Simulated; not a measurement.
ZrO (ZrO)

| atom | x (Å) | y (Å) | z (Å) |
| --- | --- | --- | --- |
| O | 0.0000 | 0.0000 | 0.0000 |
| Zr | 0.0000 | 0.0000 | 1.7116 |

Geometry: measured bond length; core potentials replace the inner electrons of Zr.

The calculation used isolated molecule in a Gaussian basis; Hartree-Fock.

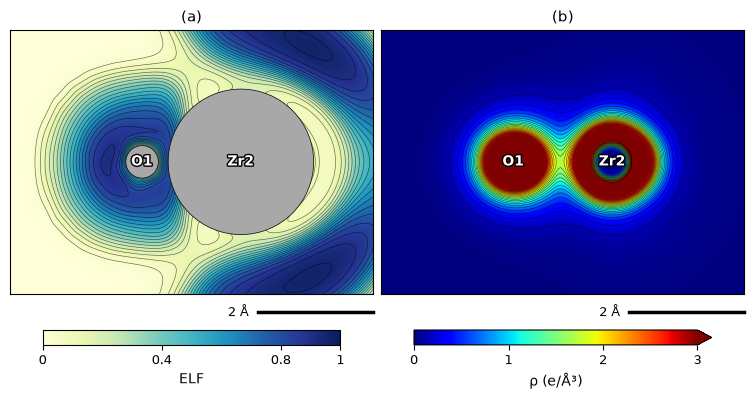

Figure 1. (a) electron localisation function; (b) electron density on a plane that holds the molecular axis. Grey discs cover the atomic cores in the ELF map.

> Interpret the plot.

- The section cuts through O and Zr sites.
- Zr–O (1.71 Å): ρ at the midpoint is about 1.7 e/Å³; the ELF peaks at about 0.85 in the valence shell of O, 0.5 Å from its nucleus, and drops to about 0.40 between the two atoms.

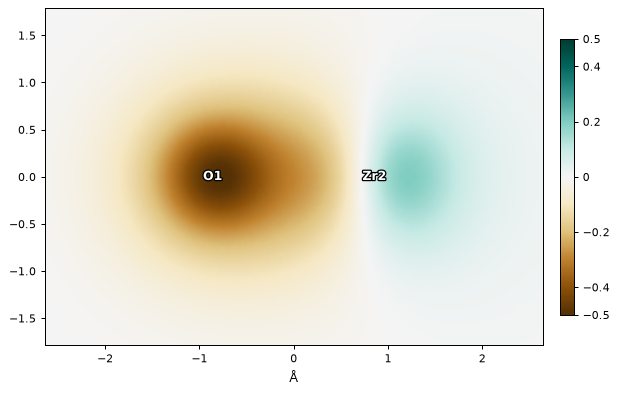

Figure 2. The HOMO−1 on a plane 0.8 Å above a plane that holds the molecular axis (values in Å⁻³ᐟ²; the overall sign is arbitrary).

> What is the character of this orbital?

Its weight (Hirshfeld) is mainly on O1 (about 75 %) and Zr2 (about 25 %). It is one of a degenerate set, so its orientation is arbitrary. Its energy is −13.48 eV.

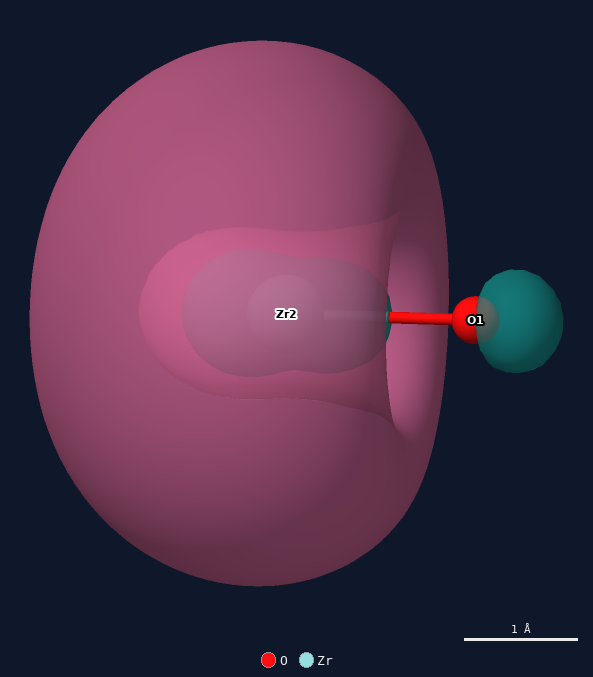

Figure 3. The HOMO at ±0.08 Å⁻³ᐟ² (teal and pink are the two phases), seen from one side.

> Describe this orbital and give its energy.

By Hirshfeld shares it lies mainly on Zr2 (about 95 %); it is of σ type. Its energy is −6.71 eV.

Time and hardware: the run behind this (2 atoms in its input) took 0.87 s (wall time) on one thread of Intel Xeon Platinum 8375C (Ice Lake). Launch command: `dft run job.yaml --threads 1 --pin off --max-ram 2610MiB --events-out events.jsonl --progress --plain --runs-dir runs`. The host was shared, so the time is rough. The program was a development build.
